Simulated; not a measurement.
GaH₅S: molecular dynamics (part 1 of 4)

GaH₅S, computed with RKS B3LYP-D4/def2-SVP.

It belongs to a series of runs on one base structure; here: dynamics from the highest image of the converged band. Figures and captions count atoms from 1; the log counts them from 0 in places.

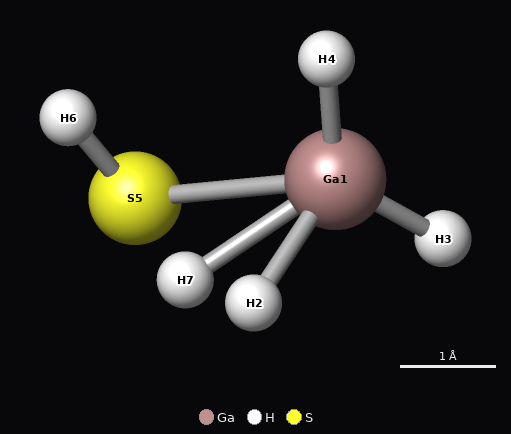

Fig. 1: The structure as given in the input (ball-and-stick view, seen at a tilt; atoms are numbered from 1 in the order of the input). Sticks mark near contacts.

### Input file
```yaml
crystal:
  periodic: [false, false, false]
  atoms:
    - { symbol: Ga, position_ang: [0.112368, -0.211365, -0.098837] }
    - { symbol: H, position_ang: [-0.071265, -0.110585, 1.631331] }
    - { symbol: H, position_ang: [1.56684, 0.217419, -0.445967] }
    - { symbol: H, position_ang: [-1.272688, 0.040887, -0.763155] }
    - { symbol: S, position_ang: [0.237126, -2.600632, 0.651024] }
    - { symbol: H, position_ang: [-1.100084, -2.802011, 0.584091] }
    - { symbol: H, position_ang: [0.028303, -1.198613, 1.525312] }
basis:
  gaussian: { orbitals: def2-SVP }
hamiltonian:
  xc: b3lyp
  dispersion: d4
md:
  timestep: 0.5
  n_steps: 200
  ensemble: nve
  temperature: 100.0
  initial_velocities: maxwell_boltzmann
  seed: 11893
```

Hardware: 1 thread of AMD EPYC (Zen 3), 24 GiB of memory available, shared host.

Launch command:
```bash
dft run input.yaml --threads 1 --pin off --max-ram 2048MiB --backend cpu --events-out ev --progress --plain --runs-dir out
```

### What the program printed
```
Engine: dft, x86_64-unknown-linux-gnu
Functional definition: B3LYP
  parameter a0 = 0.2
  parameter ax = 0.72
  parameter ac = 0.81
  exchange = (1 - a0 - ax)*slater_x + ax*b88_x + a0*exact_x
  correlation = (1 - ac)*vwn_rpa_c + ac*lyp_c
788 factors; integrals over basis functions are off by at most 3.4e-4 eV
mean field evaluation 1: about -63284.5750 eV, gradient 2.4e1 eV
mean field evaluation 2: about -63284.4922 eV, gradient 2.9e1 eV
mean field evaluation 4: about -63285.4627 eV, gradient 7.5e-1 eV
mean field evaluation 8: about -63285.4628 eV, gradient 9.7e-3 eV
mean field -63285.46278820 eV, -2325.6978610391 hartree, gradient 4.4e-5 eV, S^2 0.000000; 0 other end points of the search recorded, 0 dependent functions left out
the calculation of the forces begins
reference -63285.46302067 eV, -2325.6978695822 hartree; 26, 26 occupied and 49, 49 virtual orbitals, 788 factors
md step     0: t =     0.00 fs  T =   100.0 K  F+E_penalty+E_count = -63285.66767266 eV  E_kin = 0.064630 eV  conserved = -63285.60304267 eV  (22 SCF iters)
these checks for a lower state are left out or cut short: starts, cluster_reference, orbital_swaps, neighbouring_geometries, increment
788 factors; integrals over basis functions are off by at most 3.4e-4 eV
mean field evaluation 16: about -63285.4620 eV, gradient 2.8e-2 eV
mean field -63285.46199727 eV, -2325.6978319728 hartree, gradient 4.7e-5 eV, S^2 0.000000; 0 other end points of the search recorded, 0 dependent functions left out
the calculation of the forces begins
reference -63285.46222968 eV, -2325.6978405139 hartree; 26, 26 occupied and 49, 49 virtual orbitals, 788 factors
md step     1: t =     0.50 fs  T =    98.6 K  F+E_penalty+E_count = -63285.66678851 eV  E_kin = 0.063749 eV  conserved = -63285.60303937 eV  (24 SCF iters)
[... from here on the SCF iterations and repeated set-up lines of each step are left out, up to the last step ...]
md step     2: t =     1.00 fs  T =    95.5 K  F+E_penalty+E_count = -63285.66475557 eV  E_kin = 0.061726 eV  conserved = -63285.60302926 eV  (24 SCF iters)
md step     3: t =     1.50 fs  T =    90.9 K  F+E_penalty+E_count = -63285.66173835 eV  E_kin = 0.058725 eV  conserved = -63285.60301317 eV  (24 SCF iters)
md step     4: t =     2.00 fs  T =    85.1 K  F+E_penalty+E_count = -63285.65799202 eV  E_kin = 0.054999 eV  conserved = -63285.60299334 eV  (24 SCF iters)
md step     5: t =     2.50 fs  T =    78.7 K  F+E_penalty+E_count = -63285.65383404 eV  E_kin = 0.050862 eV  conserved = -63285.60297168 eV  (22 SCF iters)
md step     6: t =     3.00 fs  T =    72.2 K  F+E_penalty+E_count = -63285.64961109 eV  E_kin = 0.046661 eV  conserved = -63285.60295046 eV  (22 SCF iters)
md step     7: t =     3.50 fs  T =    66.1 K  F+E_penalty+E_count = -63285.64566179 eV  E_kin = 0.042730 eV  conserved = -63285.60293197 eV  (22 SCF iters)
md step     8: t =     4.00 fs  T =    60.9 K  F+E_penalty+E_count = -63285.64228115 eV  E_kin = 0.039363 eV  conserved = -63285.60291804 eV  (22 SCF iters)
md step     9: t =     4.50 fs  T =    56.9 K  F+E_penalty+E_count = -63285.63969159 eV  E_kin = 0.036782 eV  conserved = -63285.60290989 eV  (22 SCF iters)
md step    10: t =     5.00 fs  T =    54.3 K  F+E_penalty+E_count = -63285.63802404 eV  E_kin = 0.035116 eV  conserved = -63285.60290791 eV  (22 SCF iters)
md step    11: t =     5.50 fs  T =    53.2 K  F+E_penalty+E_count = -63285.63731154 eV  E_kin = 0.034400 eV  conserved = -63285.60291169 eV  (22 SCF iters)
md step    12: t =     6.00 fs  T =    53.5 K  F+E_penalty+E_count = -63285.63749560 eV  E_kin = 0.034576 eV  conserved = -63285.60292010 eV  (22 SCF iters)
md step    13: t =     6.50 fs  T =    54.9 K  F+E_penalty+E_count = -63285.63844396 eV  E_kin = 0.035512 eV  conserved = -63285.60293147 eV  (22 SCF iters)
md step    14: t =     7.00 fs  T =    57.3 K  F+E_penalty+E_count = -63285.63997676 eV  E_kin = 0.037033 eV  conserved = -63285.60294387 eV  (22 SCF iters)
md step    15: t =     7.50 fs  T =    60.3 K  F+E_penalty+E_count = -63285.64189740 eV  E_kin = 0.038942 eV  conserved = -63285.60295539 eV  (22 SCF iters)
md step    16: t =     8.00 fs  T =    63.5 K  F+E_penalty+E_count = -63285.64402328 eV  E_kin = 0.041059 eV  conserved = -63285.60296386 eV  (22 SCF iters)
md step    17: t =     8.50 fs  T =    66.9 K  F+E_penalty+E_count = -63285.64621535 eV  E_kin = 0.043247 eV  conserved = -63285.60296848 eV  (22 SCF iters)
md step    18: t =     9.00 fs  T =    70.3 K  F+E_penalty+E_count = -63285.64839815 eV  E_kin = 0.045430 eV  conserved = -63285.60296837 eV  (22 SCF iters)
md step    19: t =     9.50 fs  T =    73.7 K  F+E_penalty+E_count = -63285.65057363 eV  E_kin = 0.047611 eV  conserved = -63285.60296286 eV  (23 SCF iters)
md step    20: t =    10.00 fs  T =    77.2 K  F+E_penalty+E_count = -63285.65282635 eV  E_kin = 0.049874 eV  conserved = -63285.60295243 eV  (22 SCF iters)
md step    21: t =    10.50 fs  T =    81.0 K  F+E_penalty+E_count = -63285.65531816 eV  E_kin = 0.052380 eV  conserved = -63285.60293789 eV  (24 SCF iters)
md step    22: t =    11.00 fs  T =    85.6 K  F+E_penalty+E_count = -63285.65827595 eV  E_kin = 0.055356 eV  conserved = -63285.60292039 eV  (24 SCF iters)
md step    23: t =    11.50 fs  T =    91.4 K  F+E_penalty+E_count = -63285.66197326 eV  E_kin = 0.059072 eV  conserved = -63285.60290139 eV  (24 SCF iters)
md step    24: t =    12.00 fs  T =    98.8 K  F+E_penalty+E_count = -63285.66670762 eV  E_kin = 0.063825 eV  conserved = -63285.60288254 eV  (23 SCF iters)
md step    25: t =    12.50 fs  T =   108.2 K  F+E_penalty+E_count = -63285.67277526 eV  E_kin = 0.069910 eV  conserved = -63285.60286559 eV  (23 SCF iters)
md step    26: t =    13.00 fs  T =   120.1 K  F+E_penalty+E_count = -63285.68044444 eV  E_kin = 0.077592 eV  conserved = -63285.60285243 eV  (23 SCF iters)
md step    27: t =    13.50 fs  T =   134.7 K  F+E_penalty+E_count = -63285.68992799 eV  E_kin = 0.087083 eV  conserved = -63285.60284495 eV  (23 SCF iters)
md step    28: t =    14.00 fs  T =   152.4 K  F+E_penalty+E_count = -63285.70135614 eV  E_kin = 0.098511 eV  conserved = -63285.60284500 eV  (23 SCF iters)
md step    29: t =    14.50 fs  T =   173.1 K  F+E_penalty+E_count = -63285.71475063 eV  E_kin = 0.111896 eV  conserved = -63285.60285460 eV  (23 SCF iters)
md step    30: t =    15.00 fs  T =   196.7 K  F+E_penalty+E_count = -63285.72999652 eV  E_kin = 0.127119 eV  conserved = -63285.60287713 eV  (23 SCF iters)
md step    31: t =    15.50 fs  T =   222.6 K  F+E_penalty+E_count = -63285.74679806 eV  E_kin = 0.143880 eV  conserved = -63285.60291851 eV  (24 SCF iters)
md step    32: t =    16.00 fs  T =   250.1 K  F+E_penalty+E_count = -63285.76461015 eV  E_kin = 0.161627 eV  conserved = -63285.60298313 eV  (24 SCF iters)
md step    33: t =    16.50 fs  T =   277.8 K  F+E_penalty+E_count = -63285.78260123 eV  E_kin = 0.179537 eV  conserved = -63285.60306426 eV  (23 SCF iters, 3 dispersion substeps)
md step    34: t =    17.00 fs  T =   304.2 K  F+E_penalty+E_count = -63285.79976309 eV  E_kin = 0.196624 eV  conserved = -63285.60313866 eV  (23 SCF iters, 3 dispersion substeps)
md step    35: t =    17.50 fs  T =   328.2 K  F+E_penalty+E_count = -63285.81527684 eV  E_kin = 0.212107 eV  conserved = -63285.60316981 eV  (23 SCF iters, 3 dispersion substeps)
md step    36: t =    18.00 fs  T =   349.6 K  F+E_penalty+E_count = -63285.82906770 eV  E_kin = 0.225948 eV  conserved = -63285.60311958 eV  (24 SCF iters, 3 dispersion substeps)
md step    37: t =    18.50 fs  T =   370.3 K  F+E_penalty+E_count = -63285.84232549 eV  E_kin = 0.239348 eV  conserved = -63285.60297781 eV  (24 SCF iters, 3 dispersion substeps)
md step    38: t =    19.00 fs  T =   394.2 K  F+E_penalty+E_count = -63285.85755104 eV  E_kin = 0.254755 eV  conserved = -63285.60279610 eV  (22 SCF iters, 3 dispersion substeps)
md step    39: t =    19.50 fs  T =   425.5 K  F+E_penalty+E_count = -63285.87769446 eV  E_kin = 0.275013 eV  conserved = -63285.60268171 eV  (23 SCF iters, 3 dispersion substeps)
md step    40: t =    20.00 fs  T =   467.0 K  F+E_penalty+E_count = -63285.90453559 eV  E_kin = 0.301807 eV  conserved = -63285.60272868 eV  (23 SCF iters, 3 dispersion substeps)
md step    41: t =    20.50 fs  T =   517.4 K  F+E_penalty+E_count = -63285.93733095 eV  E_kin = 0.334397 eV  conserved = -63285.60293379 eV  (23 SCF iters, 3 dispersion substeps)
md step    42: t =    21.00 fs  T =   572.0 K  F+E_penalty+E_count = -63285.97290332 eV  E_kin = 0.369714 eV  conserved = -63285.60318970 eV  (24 SCF iters, 3 dispersion substeps)
md step    43: t =    21.50 fs  T =   624.9 K  F+E_penalty+E_count = -63286.00726061 eV  E_kin = 0.403894 eV  conserved = -63285.60336667 eV  (24 SCF iters, 3 dispersion substeps)
md step    44: t =    22.00 fs  T =   671.8 K  F+E_penalty+E_count = -63286.03758116 eV  E_kin = 0.434184 eV  conserved = -63285.60339671 eV  (24 SCF iters, 3 dispersion substeps)
md step    45: t =    22.50 fs  T =   711.8 K  F+E_penalty+E_count = -63286.06331109 eV  E_kin = 0.460016 eV  conserved = -63285.60329514 eV  (24 SCF iters, 3 dispersion substeps)
md step    46: t =    23.00 fs  T =   747.1 K  F+E_penalty+E_count = -63286.08597800 eV  E_kin = 0.482849 eV  conserved = -63285.60312890 eV  (23 SCF iters, 3 dispersion substeps)
md step    47: t =    23.50 fs  T =   781.6 K  F+E_penalty+E_count = -63286.10811037 eV  E_kin = 0.505137 eV  conserved = -63285.60297326 eV  (23 SCF iters, 3 dispersion substeps)
md step    48: t =    24.00 fs  T =   818.7 K  F+E_penalty+E_count = -63286.13198386 eV  E_kin = 0.529103 eV  conserved = -63285.60288119 eV  (23 SCF iters, 3 dispersion substeps)
md step    49: t =    24.50 fs  T =   860.2 K  F+E_penalty+E_count = -63286.15885053 eV  E_kin = 0.555969 eV  conserved = -63285.60288130 eV  (23 SCF iters, 3 dispersion substeps)
md step    50: t =    25.00 fs  T =   906.2 K  F+E_penalty+E_count = -63286.18866862 eV  E_kin = 0.585676 eV  conserved = -63285.60299272 eV  (23 SCF iters, 3 dispersion substeps)
md step    51: t =    25.50 fs  T =   954.1 K  F+E_penalty+E_count = -63286.21987005 eV  E_kin = 0.616656 eV  conserved = -63285.60321416 eV  (24 SCF iters, 3 dispersion substeps)
md step    52: t =    26.00 fs  T =   999.2 K  F+E_penalty+E_count = -63286.24927427 eV  E_kin = 0.645788 eV  conserved = -63285.60348618 eV  (23 SCF iters, 3 dispersion substeps)
md step    53: t =    26.50 fs  T =  1035.6 K  F+E_penalty+E_count = -63286.27298107 eV  E_kin = 0.669312 eV  conserved = -63285.60366873 eV  (23 SCF iters, 3 dispersion substeps)
md step    54: t =    27.00 fs  T =  1059.9 K  F+E_penalty+E_count = -63286.28858827 eV  E_kin = 0.684988 eV  conserved = -63285.60359977 eV  (23 SCF iters, 3 dispersion substeps)
md step    55: t =    27.50 fs  T =  1074.4 K  F+E_penalty+E_count = -63286.29759975 eV  E_kin = 0.694360 eV  conserved = -63285.60324023 eV  (23 SCF iters, 3 dispersion substeps)
md step    56: t =    28.00 fs  T =  1087.7 K  F+E_penalty+E_count = -63286.30576581 eV  E_kin = 0.702961 eV  conserved = -63285.60280491 eV  (23 SCF iters, 3 dispersion substeps)
md step    57: t =    28.50 fs  T =  1109.5 K  F+E_penalty+E_count = -63286.31971297 eV  E_kin = 0.717063 eV  conserved = -63285.60265022 eV  (23 SCF iters, 3 dispersion substeps)
md step    58: t =    29.00 fs  T =  1143.1 K  F+E_penalty+E_count = -63286.34172129 eV  E_kin = 0.738797 eV  conserved = -63285.60292456 eV  (23 SCF iters, 3 dispersion substeps)
md step    59: t =    29.50 fs  T =  1182.5 K  F+E_penalty+E_count = -63286.36762743 eV  E_kin = 0.764234 eV  conserved = -63285.60339365 eV  (24 SCF iters, 3 dispersion substeps)
md step    60: t =    30.00 fs  T =  1217.0 K  F+E_penalty+E_count = -63286.39023506 eV  E_kin = 0.786540 eV  conserved = -63285.60369516 eV  (24 SCF iters, 3 dispersion substeps)
md step    61: t =    30.50 fs  T =  1239.4 K  F+E_penalty+E_count = -63286.40471432 eV  E_kin = 0.801048 eV  conserved = -63285.60366636 eV  (24 SCF iters, 3 dispersion substeps)
md step    62: t =    31.00 fs  T =  1249.9 K  F+E_penalty+E_count = -63286.41122726 eV  E_kin = 0.807832 eV  conserved = -63285.60339487 eV  (24 SCF iters, 3 dispersion substeps)
md step    63: t =    31.50 fs  T =  1254.3 K  F+E_penalty+E_count = -63286.41374923 eV  E_kin = 0.810681 eV  conserved = -63285.60306796 eV  (24 SCF iters, 3 dispersion substeps)
md step    64: t =    32.00 fs  T =  1260.0 K  F+E_penalty+E_count = -63286.41715561 eV  E_kin = 0.814321 eV  conserved = -63285.60283431 eV  (23 SCF iters, 3 dispersion substeps)
md step    65: t =    32.50 fs  T =  1272.0 K  F+E_penalty+E_count = -63286.42488816 eV  E_kin = 0.822125 eV  conserved = -63285.60276289 eV  (23 SCF iters, 3 dispersion substeps)
md step    66: t =    33.00 fs  T =  1292.2 K  F+E_penalty+E_count = -63286.43799898 eV  E_kin = 0.835124 eV  conserved = -63285.60287503 eV  (23 SCF iters, 3 dispersion substeps)
md step    67: t =    33.50 fs  T =  1317.8 K  F+E_penalty+E_count = -63286.45487221 eV  E_kin = 0.851719 eV  conserved = -63285.60315366 eV  (23 SCF iters, 3 dispersion substeps)
md step    68: t =    34.00 fs  T =  1342.8 K  F+E_penalty+E_count = -63286.47135827 eV  E_kin = 0.867857 eV  conserved = -63285.60350164 eV  (23 SCF iters, 3 dispersion substeps)
md step    69: t =    34.50 fs  T =  1359.3 K  F+E_penalty+E_count = -63286.48224880 eV  E_kin = 0.878526 eV  conserved = -63285.60372297 eV  (23 SCF iters, 3 dispersion substeps)
md step    70: t =    35.00 fs  T =  1362.8 K  F+E_penalty+E_count = -63286.48441299 eV  E_kin = 0.880802 eV  conserved = -63285.60361091 eV  (23 SCF iters, 3 dispersion substeps)
md step    71: t =    35.50 fs  T =  1356.6 K  F+E_penalty+E_count = -63286.47989849 eV  E_kin = 0.876752 eV  conserved = -63285.60314619 eV  (23 SCF iters, 3 dispersion substeps)
md step    72: t =    36.00 fs  T =  1351.2 K  F+E_penalty+E_count = -63286.47594783 eV  E_kin = 0.873309 eV  conserved = -63285.60263858 eV  (24 SCF iters, 3 dispersion substeps)
md step    73: t =    36.50 fs  T =  1358.0 K  F+E_penalty+E_count = -63286.48020673 eV  E_kin = 0.877681 eV  conserved = -63285.60252595 eV  (23 SCF iters, 3 dispersion substeps)
md step    74: t =    37.00 fs  T =  1379.3 K  F+E_penalty+E_count = -63286.49434891 eV  E_kin = 0.891439 eV  conserved = -63285.60291006 eV  (23 SCF iters, 3 dispersion substeps)
md step    75: t =    37.50 fs  T =  1406.8 K  F+E_penalty+E_count = -63286.51262695 eV  E_kin = 0.909192 eV  conserved = -63285.60343504 eV  (24 SCF iters, 3 dispersion substeps)
md step    76: t =    38.00 fs  T =  1428.6 K  F+E_penalty+E_count = -63286.52700720 eV  E_kin = 0.923317 eV  conserved = -63285.60369006 eV  (24 SCF iters, 3 dispersion substeps)
md step    77: t =    38.50 fs  T =  1438.6 K  F+E_penalty+E_count = -63286.53332766 eV  E_kin = 0.929763 eV  conserved = -63285.60356444 eV  (24 SCF iters, 3 dispersion substeps)
md step    78: t =    39.00 fs  T =  1439.0 K  F+E_penalty+E_count = -63286.53321621 eV  E_kin = 0.929998 eV  conserved = -63285.60321837 eV  (24 SCF iters, 3 dispersion substeps)
md step    79: t =    39.50 fs  T =  1437.3 K  F+E_penalty+E_count = -63286.53182301 eV  E_kin = 0.928948 eV  conserved = -63285.60287459 eV  (24 SCF iters, 3 dispersion substeps)
md step    80: t =    40.00 fs  T =  1441.5 K  F+E_penalty+E_count = -63286.53434635 eV  E_kin = 0.931663 eV  conserved = -63285.60268316 eV  (24 SCF iters, 3 dispersion substeps)
md step    81: t =    40.50 fs  T =  1455.9 K  F+E_penalty+E_count = -63286.54367112 eV  E_kin = 0.940968 eV  conserved = -63285.60270323 eV  (23 SCF iters, 3 dispersion substeps)
md step    82: t =    41.00 fs  T =  1480.1 K  F+E_penalty+E_count = -63286.55950435 eV  E_kin = 0.956571 eV  conserved = -63285.60293332 eV  (24 SCF iters, 3 dispersion substeps)
md step    83: t =    41.50 fs  T =  1508.7 K  F+E_penalty+E_count = -63286.57837507 eV  E_kin = 0.975071 eV  conserved = -63285.60330429 eV  (23 SCF iters, 3 dispersion substeps)
md step    84: t =    42.00 fs  T =  1533.4 K  F+E_penalty+E_count = -63286.59465844 eV  E_kin = 0.991011 eV  conserved = -63285.60364719 eV  (23 SCF iters, 3 dispersion substeps)
md step    85: t =    42.50 fs  T =  1546.6 K  F+E_penalty+E_count = -63286.60326859 eV  E_kin = 0.999541 eV  conserved = -63285.60372731 eV  (23 SCF iters, 3 dispersion substeps)
md step    86: t =    43.00 fs  T =  1547.1 K  F+E_penalty+E_count = -63286.60328584 eV  E_kin = 0.999879 eV  conserved = -63285.60340652 eV  (23 SCF iters, 3 dispersion substeps)
md step    87: t =    43.50 fs  T =  1542.6 K  F+E_penalty+E_count = -63286.59985178 eV  E_kin = 0.997001 eV  conserved = -63285.60285093 eV  (24 SCF iters, 3 dispersion substeps)
md step    88: t =    44.00 fs  T =  1545.6 K  F+E_penalty+E_count = -63286.60141297 eV  E_kin = 0.998901 eV  conserved = -63285.60251189 eV  (24 SCF iters, 3 dispersion substeps)
md step    89: t =    44.50 fs  T =  1563.2 K  F+E_penalty+E_count = -63286.61302536 eV  E_kin = 1.010320 eV  conserved = -63285.60270567 eV  (24 SCF iters, 3 dispersion substeps)
md step    90: t =    45.00 fs  T =  1591.5 K  F+E_penalty+E_count = -63286.63181845 eV  E_kin = 1.028572 eV  conserved = -63285.60324637 eV  (24 SCF iters, 3 dispersion substeps)
md step    91: t =    45.50 fs  T =  1618.4 K  F+E_penalty+E_count = -63286.64965051 eV  E_kin = 1.045983 eV  conserved = -63285.60366719 eV  (24 SCF iters, 3 dispersion substeps)
md step    92: t =    46.00 fs  T =  1634.3 K  F+E_penalty+E_count = -63286.65993273 eV  E_kin = 1.056232 eV  conserved = -63285.60370069 eV  (24 SCF iters, 3 dispersion substeps)
md step    93: t =    46.50 fs  T =  1637.7 K  F+E_penalty+E_count = -63286.66184074 eV  E_kin = 1.058426 eV  conserved = -63285.60341509 eV  (24 SCF iters, 3 dispersion substeps)
md step    94: t =    47.00 fs  T =  1634.7 K  F+E_penalty+E_count = -63286.65953710 eV  E_kin = 1.056499 eV  conserved = -63285.60303852 eV  (24 SCF iters, 3 dispersion substeps)
md step    95: t =    47.50 fs  T =  1633.9 K  F+E_penalty+E_count = -63286.65873541 eV  E_kin = 1.055966 eV  conserved = -63285.60276929 eV  (24 SCF iters, 3 dispersion substeps)
md step    96: t =    48.00 fs  T =  1641.4 K  F+E_penalty+E_count = -63286.66355859 eV  E_kin = 1.060849 eV  conserved = -63285.60270942 eV  (24 SCF iters, 3 dispersion substeps)
md step    97: t =    48.50 fs  T =  1658.8 K  F+E_penalty+E_count = -63286.67493358 eV  E_kin = 1.072053 eV  conserved = -63285.60288090 eV  (24 SCF iters, 3 dispersion substeps)
md step    98: t =    49.00 fs  T =  1681.9 K  F+E_penalty+E_count = -63286.69025223 eV  E_kin = 1.087017 eV  conserved = -63285.60323521 eV  (24 SCF iters, 3 dispersion substeps)
md step    99: t =    49.50 fs  T =  1702.7 K  F+E_penalty+E_count = -63286.70409972 eV  E_kin = 1.100469 eV  conserved = -63285.60363113 eV  (24 SCF iters, 3 dispersion substeps)
md step   100: t =    50.00 fs  T =  1712.3 K  F+E_penalty+E_count = -63286.71051057 eV  E_kin = 1.106670 eV  conserved = -63285.60384101 eV  (23 SCF iters, 3 dispersion substeps)
md step   101: t =    50.50 fs  T =  1706.5 K  F+E_penalty+E_count = -63286.70654544 eV  E_kin = 1.102879 eV  conserved = -63285.60366596 eV  (23 SCF iters, 3 dispersion substeps)
md step   102: t =    51.00 fs  T =  1689.7 K  F+E_penalty+E_count = -63286.69517744 eV  E_kin = 1.092026 eV  conserved = -63285.60315148 eV  (24 SCF iters, 3 dispersion substeps)
```

The B3LYP-D4/def2-SVP dynamics run behind this (7 atoms in its input) needed 6 min of wall time on one thread of AMD EPYC 7B13 (Zen 3). The machine was shared with other jobs. The program was a development build.
